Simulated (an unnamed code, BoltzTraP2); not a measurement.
# Strain and the band edges of LiLuSe2 (invented, CuAu-ordered zincblende type)

What does a small strain do to the gap and valleys of LiLuSe2 (invented, CuAu-ordered zincblende type)? The cell was relaxed beforehand at this level; its volume lies 15.3 % under that of the starting entry.

Main program and level: unnamed code; DFT PBE, scalar-relativistic, plane waves, PAW.

### 1. The starting structure

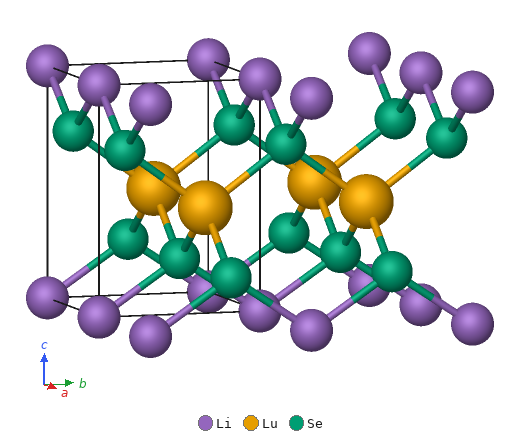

The cell as given, slightly off an axis (lithium purple, lutetium orange, selenium teal). 2×2×1 cells are drawn. Some periodic images of atoms are drawn too.

### 2. Tight relaxation

The runs that follow take small differences, which need a base closer to rest than an ordinary relaxation gives.

input.yaml reads:

```yaml
crystal:
  lattice:
    - [4.3548180524, 0.0, 0.0]
    - [0.0, 4.3548180524, 0.0]
    - [0.0, 0.0, 6.0208411233]
  atoms:
    - { symbol: Li, position: [0.0, 0.0, 0.0] }
    - { symbol: Lu, position: [0.5, 0.5, 0.5] }
    - { symbol: Se, position: [0.0, 0.5, 0.2396181937] }
    - { symbol: Se, position: [0.5, 0.0, 0.7603818063] }
kpoints:
  mp_grid: { grid: [6, 6, 4] }
hamiltonian:
  xc: pbe
scf:
  occupations: { method: fixed }
output:
  forces: true
  stress: true
  eigenvalues: true
relax:
  adjacent_minimum: "off"
  f_tol: 0.001
  max_steps: 60
  cell: { stress_tol: 0.01 }
```

On the command line:

```
dft run input.yaml --threads 2 --pin off --max-ram 5120MiB --backend cpu --events-out ev --progress --plain --runs-dir out
```

Numbers of over 12 decimals in the logs are rounded to 6 here.

What it wrote:

```text
Engine: dft, aarch64-unknown-linux-gnu
Pseudopotentials: kind: paw
Pseudopotential: Li, paw, valence charge 3, recommended cutoff 420 eV (normal), Li.paw
Pseudopotential: Lu, paw, valence charge 25, recommended cutoff 420 eV (normal), Lu.paw
Pseudopotential: Se, paw, valence charge 16, recommended cutoff 420 eV (normal), Se.paw
Functional definition: PBE
  parameter kappa = 0.804
[...]
F+E_penalty+E_count = -25881.13458911 eV   max|allowed force component| = 5.923e-4 eV/Å   (the final SCF, on the basis selected at the relaxed cell)
  cell:  # Å, volume = 114.1819 Å³
    - [4.3548180524, 0.0, 0.0]
    - [0.0, 4.3548180524, 0.0]
    - [0.0, 0.0, 6.0208411233]
  atoms:
    - { symbol: Li, position: [0.0, 0.0, 0.0] }
    - { symbol: Lu, position: [0.500000, 0.500000, 0.500000] }
    - { symbol: Se, position: [0.0, 0.500000, 0.239618] }
    - { symbol: Se, position: [0.500000, 0.0, 0.760382] }
[key lines of the parts left out:]
SCF converged after 8 iterations
Free energy (F): -25881.134589 eV
Fermi energy:    4.952617 eV
P = ⅓ Tr σ = -0.0076 GPa (-0.076 kbar)
```

Run time: 14 s. Hardware: 2 threads of Arm Neoverse V2, shared host; peak memory 0.42 GiB; 27 s of CPU time.

Little changed from the start: no atom moved by 0.005 Å and no cell edge by 0.1 %.

This step gave:

* free energy: -25881.1346 eV
* pressure: -0.007596 GPa
* energy per atom: -6470.2836 eV
* volume per atom: 28.55 Å³
* VBM k: 0, 0, -0.5
* CBM k: -0.5, -0.5, 0
* gap on the ground-state mesh: 2.949 eV
* direct gap on the ground-state mesh: 3.365 eV

### 3. Curvature at the band edges

The curvature is taken from levels at small steps around each extremum, in 13 directions and at two step lengths.

input.yaml, the sections that differ from step 2:

```yaml
scf:
  occupations: { method: gaussian, width: 0.01 }
  n_extra_bands: 10
output:
  eigenvalues: true
  eigenstates:
    kpoints:
      - [0.40074278, -0.5, 0.0]
      - [0.406287506, -0.5, 0.0]
      - [0.40074278, -0.494455273, 0.0]
      - [0.40074278, -0.5, 0.007665973]
      - [0.404663493, -0.496079286, 0.0]
      - [0.404663493, -0.503920714, 0.0]
      - [0.404663493, -0.5, 0.005420662]
      - [0.404663493, -0.5, -0.005420662]
      [... 204 more points cut here ...]
checkpoint:
  read: start.run
  write: ck
  compress: false
  write_wavefunctions: false
  write_every: 100000
# crystal, kpoints, hamiltonian: as in step 2
# relax: removed
```

What it wrote:

```text
Warning: checkpoint.read: basis.xc_grid differs: saved 2, current 1 (points along each axis for each point of the dense box; where the key is left out runs that use forces, runs that use the stress, dielectric runs by a finite field, finite-displacement phonons, runs of phonons.displacement_patterns under a GGA or a meta-GGA, phonons by method: dfpt, dielectric runs by the response, runs on support functions, runs on [...]
[...]
--- Band table (eV; the first three rows and the last of 30) ---
  k-point 0: bands = [... 26 lower, 3.9873, 4.3814, 4.7101, 4.7101, 8.0818, 8.3824, 8.8563, 9.5313, ... 6 higher]
  k-point 1: bands = [... 26 lower, 3.8877, 3.9828, 4.8416, 4.8416, 8.2063, 9.1147, 9.2167, 9.5418, ... 6 higher]
  k-point 2: bands = [... 26 lower, 3.8096, 3.8096, 4.9526, 4.9526, 8.4182, 9.5523, 9.6613, 10.0313, ... 6 higher]
  k-point 29: bands = [... 26 lower, 3.6042, 3.9255, 4.2190, 4.2190, 8.2774, 8.2774, 9.7074, 9.7392, ... 6 higher]
[key lines of the parts left out:]
SCF converged after 2 iterations
Free energy (F): -25881.134614 eV
Fermi energy:    6.426919 eV
```

Elapsed: 38 s, on 2 threads; peak memory 0.68 GiB.

This step gave:

| Quantity | Value |
| --- | --- |
| energy per atom | -6470.2837 eV |
| gap | 2.926 eV |
| least direct gap at the extrema | 3.372 eV |

Principal masses from central differences at 0.008 and 0.03 1/Å; none where several bands meet, where no mass tensor could be fitted or where the gap at the point is too small for a parabola. Band extrema:

| band | point | k1 | k2 | k3 | valleys in the zone | degeneracy | E - E_VBM (eV) | direct gap there (eV) | m1 (m_e) | m2 (m_e) | m3 (m_e) | DOS mass of one valley (m_e) | conductivity mass (m_e) | non-parabolicity (1/eV) |
| --- | --- | --- | --- | --- | --- | --- | --- | --- | --- | --- | --- | --- | --- | --- |
| conduction | (0.4,-0.5,0) | 0.4007 | -0.5 | 0 | 4 | 1 | 2.926 | 3.375 | 0.899 | 0.935 | 1.06 | 0.961 | 0.959 | - |
| conduction | Γ | 0 | 0 | 0 | 1 | 1 | 3.129 | 3.372 | - | - | - | - | - | - |
| valence | Z | 0 | 0 | -0.5 | 1 | 2 | 0 | 3.466 | - | - | - | - | - | - |
| valence | R | 0 | -0.5 | -0.5 | 2 | 1 | -0.1491 | 4.425 | - | - | - | - | - | - |

The refined gap is 2.926 eV, 23 meV under the value on the ground-state mesh, which misses an extremum. Spin–orbit coupling is left out, and with these heavy atoms it can move the edges and change the masses.

### 4. Strained cell: uniform, +0.5 %

Uniform scaling of the cell gives the volume potentials and the stiffness against it.

The cell differs from the one that the last finished run ended in (a 4.355 → 4.377 Å, b 4.355 → 4.377 Å, c 6.021 → 6.051 Å).

input.yaml reads:

```yaml
crystal:
  lattice:
    - [4.3765921427, 0.0, 0.0]
    - [0.0, 4.3765921427, 0.0]
    - [0.0, 0.0, 6.0509453289]
  atoms:
    - { symbol: Li, position: [0.0, 0.0, 0.0] }
    - { symbol: Lu, position: [0.5, 0.5, 0.5] }
    - { symbol: Se, position: [0.0, 0.5, 0.2396181937] }
    - { symbol: Se, position: [0.5, 0.0, 0.7603818063] }
kpoints:
  mp_grid: { grid: [4, 4, 4] }
hamiltonian:
  xc: pbe
scf:
  occupations: { method: gaussian, width: 0.01 }
  n_extra_bands: 8
output:
  forces: true
  stress: true
  eigenvalues: true
  eigenstates:
    kpoints:
      - [-0.40074278, 0.5, 0.0]
      - [0.5, -0.40074278, 0.0]
      - [0.0, 0.0, 0.0]
      - [0.0, 0.0, 0.5]
  write_potential: true
  volumetric_format: npy
relax:
  adjacent_minimum: "off"
  f_tol: 0.002
  max_steps: 30
```

What it wrote:

```text
[...]
k-point 17: bands = [... 26 lower, 3.4777, 3.8146, 4.0905, 4.0905, 8.1277, 8.1277, 9.5255, 9.5441, ... 4 higher]
--- Relaxed structure (4 steps of the walk, 3 accepted, 0 SCFs on fresh bases) ---
  F+E_penalty+E_count = -25881.12952321 eV   max|allowed force component| = 1.139e-3 eV/Å
  atoms:
    - { symbol: Li, position: [0, 0.0, 0.0] }
    - { symbol: Lu, position: [0.5, 0.5, 0.5] }
    - { symbol: Se, position: [0, 0.5, 0.241565] }
    - { symbol: Se, position: [0.5, 0.0, 0.758435] }
[key lines of the parts left out:]
SCF converged after 3 iterations
Free energy (F): -25881.129523 eV
Fermi energy:    6.276033 eV
P = ⅓ Tr σ = -0.4455 GPa (-4.455 kbar)
```

Elapsed: 15 s, on 2 threads; peak memory 0.4 GiB.

Relaxation path:

| step | energy less that of the first step (eV) | largest force component (eV/Å) |
| --- | --- | --- |
| 1 | 0.0000 | 0.0801 |
| 2 | 0.0012 | 0.1214 |
| 3 | -0.0009 | 0.0011 |
| 4 | -0.0009 | 0.0011 |

Relaxation step 2 was tried and not accepted.

Forces are held to the 8 operations that the run works with; a distortion that breaks them can't arise in this run.

The atoms that moved most (Å):

| atom | dx | dy | dz | length |
| --- | --- | --- | --- | --- |
| Se3 | 0.000 | 0.000 | 0.012 | 0.012 |
| Se4 | 0.000 | 0.000 | -0.012 | 0.012 |

Final coordinates:

```
Li Lu Se
1.0
     4.37659    0.00000    0.00000
     0.00000    4.37659    0.00000
     0.00000    0.00000    6.05095
Li Lu Se
1 1 2
Cartesian
  0.0000 0.0000 0.0000
  2.1883 2.1883 3.0255
  0.0000 2.1883 1.4617
  2.1883 0.0000 4.5892
```

A gap read on the k-mesh alone can miss the band edges.

From the run's Fermi level; bands 1 to 30 are filled. Levels at the listed points:

| k1 | k2 | k3 | band 28 (eV) | band 29 (eV) | band 30 (eV) | band 31 (eV) | band 32 (eV) | band 33 (eV) |
| --- | --- | --- | --- | --- | --- | --- | --- | --- |
| -0.4007 | 0.5 | 0 | -2.118 | -2.1 | -1.908 | 1.459 | 1.594 | 2.753 |
| 0.5 | -0.4007 | 0 | -2.118 | -2.1 | -1.908 | 1.459 | 1.594 | 2.753 |
| 0 | 0 | 0 | -2.044 | -1.699 | -1.699 | 1.615 | 1.998 | 2.434 |
| 0 | 0 | 0.5 | -2.601 | -1.476 | -1.476 | 1.981 | 3.097 | 3.245 |

The pressure is -0.45 GPa.

### 5. Strained cell: uniform, -0.5 %

The opposite sign, so that central differences cancel the even orders.

The cell differs from the one that the last finished run ended in (a 4.377 → 4.333 Å, b 4.377 → 4.333 Å, c 6.051 → 5.991 Å).

Edit input.yaml of step 4 so:

```diff
@@ -2,5 +2,5 @@
   lattice:
-    - [4.3765921427, 0.0, 0.0]
-    - [0.0, 4.3765921427, 0.0]
-    - [0.0, 0.0, 6.0509453289]
+    - [4.3330439621, 0.0, 0.0]
+    - [0.0, 4.3330439621, 0.0]
+    - [0.0, 0.0, 5.9907369177]
   atoms:
```

What it wrote:

```text
[...]
Crystal: 4 atoms, lattice volume = 112.478 Å³
Basis set: ecut = 420 eV, 2197 PW (Γ), exchange–correlation on 60×60×90 points (8 copies of the dense FFT grid, shifted against one another)
Bands: 38, of which v1, the nominal top of the filled ones, is band 30 counted from 1 (29 counted from 0)
Symmetry: 8 space group operations
[...]
k-point 17: bands = [... 26 lower, 3.7352, 4.0415, 4.3522, 4.3522, 8.4319, 8.4319, 9.8949, 9.9403, ... 4 higher]
--- Relaxed structure (4 steps of the walk, 3 accepted, 0 SCFs on fresh bases) ---
  F+E_penalty+E_count = -25881.12946840 eV   max|allowed force component| = 9.609e-4 eV/Å
  atoms:
    - { symbol: Li, position: [0, 0.0, 0.0] }
    - { symbol: Lu, position: [0.5, 0.5, 0.5] }
    - { symbol: Se, position: [0, 0.5, 0.237708] }
    - { symbol: Se, position: [0.5, 0.0, 0.762292] }
[key lines of the parts left out:]
SCF converged after 4 iterations
Free energy (F): -25881.129468 eV
Fermi energy:    6.583349 eV
P = ⅓ Tr σ = 0.4784 GPa (4.784 kbar)
```

The job ended after 15 s (2 threads; peak memory 0.39 GiB; 29 s of CPU time).

Step by step:

| step | energy less that of the first step (eV) | largest force component (eV/Å) |
| --- | --- | --- |
| 1 | 0.0000 | 0.0849 |
| 2 | 0.0008 | 0.1121 |
| 3 | -0.0010 | 0.0008 |
| 4 | -0.0010 | 0.0010 |

Relaxation step 2 was tried and not accepted.

The run keeps the 8 symmetry operations that it works with, so distortions that break them were not tested.

The atoms that moved most (Å):

| atom | dx | dy | dz | length |
| --- | --- | --- | --- | --- |
| Se4 | 0.000 | 0.000 | 0.011 | 0.011 |
| Se3 | 0.000 | 0.000 | -0.011 | 0.011 |

The relaxed structure:

```
Li Lu Se
1.0
     4.33304    0.00000    0.00000
     0.00000    4.33304    0.00000
     0.00000    0.00000    5.99074
Li Lu Se
1 1 2
Direct
  0.00000 0.00000 0.00000
  0.50000 0.50000 0.50000
  0.00000 0.50000 0.23771
  0.50000 0.00000 0.76229
```

From the run's Fermi level; bands 1 to 30 are filled. Levels at the listed points:

| k1 | k2 | k3 | band 28 (eV) | band 29 (eV) | band 30 (eV) | band 31 (eV) | band 32 (eV) | band 33 (eV) |
| --- | --- | --- | --- | --- | --- | --- | --- | --- |
| -0.4007 | 0.5 | 0 | -2.179 | -2.096 | -1.94 | 1.442 | 1.594 | 2.726 |
| 0.5 | -0.4007 | 0 | -2.179 | -2.096 | -1.94 | 1.442 | 1.594 | 2.726 |
| 0 | 0 | 0 | -2.048 | -1.735 | -1.735 | 1.695 | 1.912 | 2.424 |
| 0 | 0 | 0.5 | -2.635 | -1.472 | -1.472 | 1.999 | 3.153 | 3.224 |

The pressure is 0.48 GPa.

First to last step the energy falls by 0.001 eV; the largest move, 0.011 Å, is that of Se4 and 1 other atom alike.

### 6. Strained cell: along x, +0.5 %

A stretch along x gives the potentials and stresses for that axis.

The cell differs from the one that the last finished run ended in (a 4.333 → 4.377 Å, b 4.333 → 4.355 Å, c 5.991 → 6.021 Å).

Edit input.yaml of step 5 so:

```diff
@@ -2,5 +2,5 @@
   lattice:
-    - [4.3330439621, 0.0, 0.0]
-    - [0.0, 4.3330439621, 0.0]
-    - [0.0, 0.0, 5.9907369177]
+    - [4.3765921427, 0.0, 0.0]
+    - [0.0, 4.3548180524, 0.0]
+    - [0.0, 0.0, 6.0208411233]
   atoms:
```

What it wrote:

```text
[...]
Crystal: 4 atoms, lattice volume = 114.753 Å³
Basis set: ecut = 420 eV, 2241 PW (Γ), exchange–correlation on 60×60×90 points (8 copies of the dense FFT grid, shifted against one another)
Bands: 38, of which v1, the nominal top of the filled ones, is band 30 counted from 1 (29 counted from 0)
Symmetry: 4 space group operations
[...]
k-point 26: bands = [... 26 lower, 3.5599, 3.8894, 4.1720, 4.1825, 8.2241, 8.2394, 9.6304, 9.6772, ... 4 higher]
--- Relaxed structure (4 steps of the walk, 3 accepted, 0 SCFs on fresh bases) ---
  F+E_penalty+E_count = -25881.13156959 eV   max|allowed force component| = 1.300e-3 eV/Å
  atoms:
    - { symbol: Li, position: [0.0, 0.0, -0.000499247] }
    - { symbol: Lu, position: [0.5, 0.5, 0.499479] }
    - { symbol: Se, position: [0.0, 0.5, 0.240703] }
    - { symbol: Se, position: [0.5, 0.0, 0.760317] }
[key lines of the parts left out:]
SCF converged after 6 iterations
Free energy (F): -25881.131570 eV
Fermi energy:    6.381629 eV
P = ⅓ Tr σ = -0.1612 GPa (-1.612 kbar)
```

Wall time 23 s (2 threads); peak memory 0.42 GiB; 46 s of CPU time.

Step by step:

| step | energy less that of the first step (eV) | largest force component (eV/Å) |
| --- | --- | --- |
| 1 | 0.0000 | 0.0588 |
| 2 | 0.0004 | 0.1010 |
| 3 | -0.0003 | 0.0042 |
| 4 | -0.0003 | 0.0013 |

Relaxation step 2 was tried and not accepted.

The run keeps the 4 symmetry operations that it works with, so distortions that break them were not tested.

Final coordinates:

```cif
data_structure
_symmetry_space_group_name_H-M 'P 1'
_symmetry_Int_Tables_number 1
_cell_length_a 4.3766
_cell_length_b 4.3548
_cell_length_c 6.0208
_cell_angle_alpha 90.000
_cell_angle_beta 90.000
_cell_angle_gamma 90.000
_cell_volume 114.75
loop_
_atom_site_label
_atom_site_type_symbol
_atom_site_fract_x
_atom_site_fract_y
_atom_site_fract_z
_atom_site_occupancy
Li1 Li 0.00000 0.00000 0.99950 1
Lu2 Lu 0.50000 0.50000 0.49948 1
Se3 Se 0.00000 0.50000 0.24070 1
Se4 Se 0.50000 0.00000 0.76032 1
```

From the run's Fermi level; bands 1 to 30 are filled. Levels at the listed points:

| k1 | k2 | k3 | band 28 (eV) | band 29 (eV) | band 30 (eV) | band 31 (eV) | band 32 (eV) | band 33 (eV) |
| --- | --- | --- | --- | --- | --- | --- | --- | --- |
| -0.4007 | 0.5 | 0 | -2.146 | -2.097 | -1.919 | 1.453 | 1.586 | 2.745 |
| 0.5 | -0.4007 | 0 | -2.132 | -2.109 | -1.917 | 1.444 | 1.591 | 2.747 |
| 0 | 0 | 0 | -2.046 | -1.735 | -1.702 | 1.634 | 1.965 | 2.431 |
| 0 | 0 | 0.5 | -2.608 | -1.497 | -1.468 | 1.984 | 3.106 | 3.248 |

First to last step the energy falls by 0.000 eV; the largest move, 0.007 Å, is that of Se3.

### 7. Strained cell: along x, -0.5 %

The opposite sign, so that central differences cancel the even orders.

The cell differs from the one that the last finished run ended in (a 4.377 → 4.333 Å).

Edit input.yaml of step 6 so:

```diff
@@ -2,3 +2,3 @@
   lattice:
-    - [4.3765921427, 0.0, 0.0]
+    - [4.3330439621, 0.0, 0.0]
     - [0.0, 4.3548180524, 0.0]
```

What it wrote:

```text
[...]
Crystal: 4 atoms, lattice volume = 113.611 Å³
Basis set: ecut = 420 eV, 2221 PW (Γ), exchange–correlation on 60×60×90 points (8 copies of the dense FFT grid, shifted against one another)
Bands: 38, of which v1, the nominal top of the filled ones, is band 30 counted from 1 (29 counted from 0)
Symmetry: 4 space group operations
[...]
--- Relaxed structure (4 steps of the walk, 3 accepted, 0 SCFs on fresh bases) ---
  F+E_penalty+E_count = -25881.13147500 eV   max|allowed force component| = 1.467e-3 eV/Å
  atoms:
    - { symbol: Li, position: [0.0, 0.0, 0.000527395] }
    - { symbol: Lu, position: [0.5, 0.500000, 0.500511] }
    - { symbol: Se, position: [0.0, 0.500000, 0.238504] }
    - { symbol: Se, position: [0.5, 0.0, 0.760458] }
[key lines of the parts left out:]
SCF converged after 7 iterations
Free energy (F): -25881.131475 eV
Fermi energy:    6.488601 eV
P = ⅓ Tr σ = 0.1612 GPa (1.612 kbar)
```

Wall time 24 s (2 threads); peak memory 0.42 GiB.

The steps of the relaxation:

| step | energy less that of the first step (eV) | largest force component (eV/Å) |
| --- | --- | --- |
| 1 | 0.0000 | 0.0613 |
| 2 | 0.0003 | 0.0974 |
| 3 | -0.0003 | 0.0048 |
| 4 | -0.0003 | 0.0015 |

Relaxation step 2 was tried and not accepted.

Forces are held to the 4 operations that the run works with; a distortion that breaks them can't arise in this run.

Final coordinates:

```
Li Lu Se
1.0
     4.33304    0.00000    0.00000
     0.00000    4.35482    0.00000
     0.00000    0.00000    6.02084
Li Lu Se
1 1 2
Cartesian
  0.0000 0.0000 0.0032
  2.1665 2.1774 3.0135
  0.0000 2.1774 1.4360
  2.1665 0.0000 4.5786
```

From the run's Fermi level; bands 1 to 30 are filled. Levels at the listed points:

| k1 | k2 | k3 | band 28 (eV) | band 29 (eV) | band 30 (eV) | band 31 (eV) | band 32 (eV) | band 33 (eV) |
| --- | --- | --- | --- | --- | --- | --- | --- | --- |
| -0.4007 | 0.5 | 0 | -2.164 | -2.116 | -1.942 | 1.436 | 1.589 | 2.72 |
| 0.5 | -0.4007 | 0 | -2.178 | -2.106 | -1.944 | 1.444 | 1.584 | 2.718 |
| 0 | 0 | 0 | -2.059 | -1.746 | -1.712 | 1.661 | 1.931 | 2.413 |
| 0 | 0 | 0.5 | -2.616 | -1.495 | -1.464 | 1.985 | 3.131 | 3.205 |

### 8. Strained cell: along z, +0.5 %

A stretch along z gives the potentials and stresses for that axis.

The cell differs from the one that the last finished run ended in (a 4.333 → 4.355 Å, c 6.021 → 6.051 Å).

Edit input.yaml of step 7 so:

```diff
@@ -2,5 +2,5 @@
   lattice:
-    - [4.3330439621, 0.0, 0.0]
+    - [4.3548180524, 0.0, 0.0]
     - [0.0, 4.3548180524, 0.0]
-    - [0.0, 0.0, 6.0208411233]
+    - [0.0, 0.0, 6.0509453289]
   atoms:
```

What it wrote:

```text
[...]
Crystal: 4 atoms, lattice volume = 114.753 Å³
Basis set: ecut = 420 eV, 2253 PW (Γ), exchange–correlation on 60×60×90 points (8 copies of the dense FFT grid, shifted against one another)
Bands: 38, of which v1, the nominal top of the filled ones, is band 30 counted from 1 (29 counted from 0)
Symmetry: 8 space group operations
[...]
--- Relaxed structure (4 steps of the walk, 3 accepted, 0 SCFs on fresh bases) ---
  F+E_penalty+E_count = -25881.13160290 eV   max|allowed force component| = 2.617e-4 eV/Å
  atoms:
    - { symbol: Li, position: [0, 0.0, 0] }
    - { symbol: Lu, position: [0.500000, 0.500000, 0.500000] }
    - { symbol: Se, position: [0, 0.500000, 0.240398] }
    - { symbol: Se, position: [0.500000, 0.0, 0.759602] }
[key lines of the parts left out:]
SCF converged after 3 iterations
Free energy (F): -25881.131603 eV
Fermi energy:    6.381087 eV
P = ⅓ Tr σ = -0.1356 GPa (-1.356 kbar)
```

Run time: 15 s. Hardware: 2 threads; peak memory 0.39 GiB.

From the run's Fermi level; bands 1 to 30 are filled. Levels at the listed points:

| k1 | k2 | k3 | band 28 (eV) | band 29 (eV) | band 30 (eV) | band 31 (eV) | band 32 (eV) | band 33 (eV) |
| --- | --- | --- | --- | --- | --- | --- | --- | --- |
| -0.4007 | 0.5 | 0 | -2.149 | -2.11 | -1.933 | 1.451 | 1.593 | 2.727 |
| 0.5 | -0.4007 | 0 | -2.149 | -2.11 | -1.933 | 1.451 | 1.593 | 2.727 |
| 0 | 0 | 0 | -2.057 | -1.709 | -1.709 | 1.643 | 1.965 | 2.417 |
| 0 | 0 | 0.5 | -2.608 | -1.472 | -1.472 | 1.984 | 3.122 | 3.204 |

(Part 1 of 2 ends here.)

[Launcher and loader lines and one remark on files are left out of these logs.]

[Logs are printed without paths, hosts, clocks, repeated set-up lines and the standing remarks that a program may print on its own settings, such as how far it seeks lower states.]

[Hosts, paths, dates, database ids (printed as entryN), source tags and the programs' standing remarks are cut or masked in the printed files.]
